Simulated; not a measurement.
# Geometry relaxation of C₂H₁₀BNSSi

The run: geometry relaxation of C₂H₁₀BNSSi, SMILES CCSB(N)[SiH3]. Method and program: RKS BHLYP-D4/6-31G.

It belongs to a series of runs on one base structure; here: start relaxed.

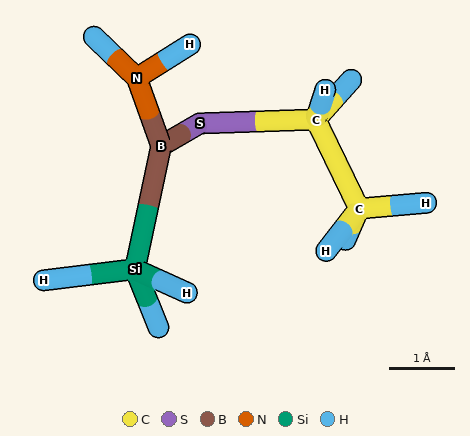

**Figure 1.** The structure as given in the input (stick view, seen at a tilt).

The input
```yaml
crystal:
  periodic: [false, false, false]
  atoms:
    - { symbol: C, position_ang: [0.5729, -2.0575, 0.5633] }
    - { symbol: C, position_ang: [1.2775, -1.1468, -0.4462] }
    - { symbol: S, position_ang: [0.1053, -0.3622, -1.6538] }
    - { symbol: B, position_ang: [-0.2715, 1.1088, -0.5445] }
    - { symbol: "N", position_ang: [0.4776, 2.3705, -0.5819] }
    - { symbol: Si, position_ang: [-1.9596, 1.0297, 0.5306] }
    - { symbol: H, position_ang: [-0.0705, -2.7577, 0.0186] }
    - { symbol: H, position_ang: [1.2867, -2.5327, 1.1933] }
    - { symbol: H, position_ang: [-0.1226, -1.3705, 1.2381] }
    - { symbol: H, position_ang: [1.9846, -1.7874, -0.9923] }
    - { symbol: H, position_ang: [1.8753, -0.3811, 0.1127] }
    - { symbol: H, position_ang: [0.5329, 2.7077, -1.5403] }
    - { symbol: H, position_ang: [1.4005, 2.1516, -0.3003] }
    - { symbol: H, position_ang: [-2.6226, -0.2871, 0.3687] }
    - { symbol: H, position_ang: [-2.8856, 2.0597, 0.1118] }
    - { symbol: H, position_ang: [-1.6038, 1.2323, 1.9666] }
basis:
  gaussian: { orbitals: "6-31G" }
hamiltonian:
  xc: bhlyp
  dispersion: d4
relax:
  f_tol: 0.02
  max_steps: 40
```

Hardware: 1 CPU thread, shared host.

Command:
```bash
dft run input.yaml --threads 1 --pin off --max-ram 2048MiB --backend cpu --events-out ev --progress --plain --runs-dir out
```

The program's output
```
Error: YAML parse error: error: line 23 column 7: hamiltonian.xc: unknown variant `bhlyp`, expected one of `lda`, `lda-pw`, `pw92`, `pbe`, `pbesol`, `rpbe`, `revpbe`, `blyp`, `pbe0`, `revpbe0`, `b3lyp`, `b3lyp5`, `hse06`, `wpbeh`, `hiss`, `lc_wpbe`, `cam_b3lyp`, `hf`, `r2scan`, `r2scanh`, `r2scan0`, `r2scan50`
  --> <input>:23:7
   |
21 |   gaussian: { orbitals: "6-31G" }
22 | hamiltonian:
23 |   xc: bhlyp
   |       ^ hamiltonian.xc: unknown variant `bhlyp`, expected one of `lda`, `lda-pw`, `pw92`, `pbe`, `pbesol`, `rpbe`, `revpbe`, `blyp`, `pbe0`, `revpbe0`, `b3lyp`, `b3lyp5`, `hse06`, `wpbeh`, `hiss`, `lc_wpbe`, `cam_b3lyp`, `hf`, `r2scan`, `r2scanh`, `r2scan0`, `r2scan50`
24 |   dispersion: d4
25 | relax:
   |
```

Outcome

| quantity | value |
| --- | --- |
| outcome | refused by the program |

Diagnosis

The program refused the input: “YAML parse error: error: line 23 column 7: hamiltonian.xc: unknown variant `bhlyp`, expected one of `lda`, `lda-pw`, `pw92`, `pbe`, `pbesol`, `rpbe`, `revpbe`, `blyp`, `pbe0`, `revpbe0`, `b3lyp`, `b3lyp5`, `hse06`, `wpbeh`, `hiss`, `lc_wpbe`, `cam_b3lyp`, `hf`, `r2scan`, `r2scanh`, `r2scan0`, `r2scan50` --> …”

Run time: the BHLYP-D4/6-31G relaxation behind this (16 atoms in its input) lasted 0.01 s of wall time on one thread (processor not recorded). The program was a development build.
